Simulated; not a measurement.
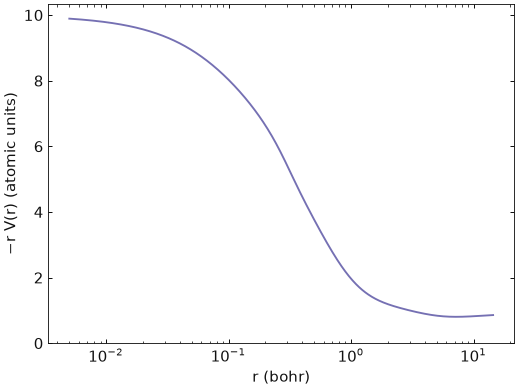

The plot shows the screened charge −r V(r) of the Kohn-Sham potential for an atom or ion. Theory: non-relativistic Kohn-Sham, LB94 model potential, spin-polarised, spherical densities, point nucleus (computed with the in-house radial solver).

Estimate the nuclear charge and the net charge, and name the species.

Answer. The curve was computed for Ne (Z = 10) in [He] 2s2 2p6. Close to the nucleus it reaches 9.89, near the nuclear charge 10. It falls through 5, midway between the nuclear and the ionic charge, at r = 0.34 bohr, and stands at 0.86 at the end of the plot (r = 14 bohr); the net charge is 0. The exact potential would level off one unit above the net charge. The configuration can't be read off this curve.

Time and hardware: the run behind this took 8.3 s of wall time on one thread (processor not recorded).
